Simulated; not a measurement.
# 61SiO₂–39B₂O₃ (mol %) glass: distribution of bond angles

A 61SiO₂–39B₂O₃ (mol %) glass at 2.02 g/cm³. The cell comes from a melt at 4000 K, run with Guillot and Sator's pair potential (2007) with the boron terms of Wang and co-workers (2018) and cooled to 300 K at 100 K/ps. After that the atoms were relaxed with PBE in the fixed cell. The density is an input, not a result.

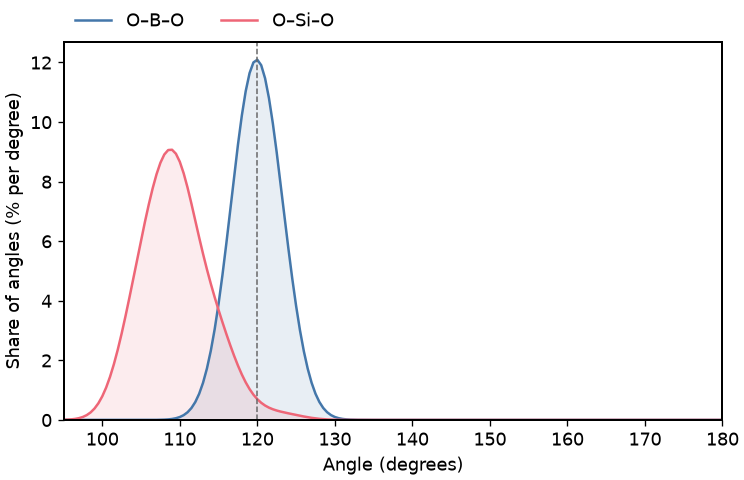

The O–B–O angles average 120.0° with a standard deviation of 2.1°; every B atom has three neighbours, and a flat triangle has 120.0° (dashed). The O–Si–O angles average 109.5° with a standard deviation of 3.9°; nearly all Si atoms have four neighbours. The curves are smoothed by 2.5°.

Values given without a source come from calculations.

Cost of the run (relaxation of atoms, PBE, Si17B22O67, 106 atoms, k-mesh 1×1×1, cutoff 420 eV): 3.3 min of wall time on 4 threads of Intel Xeon 6975P-C (Granite Rapids), shared host.
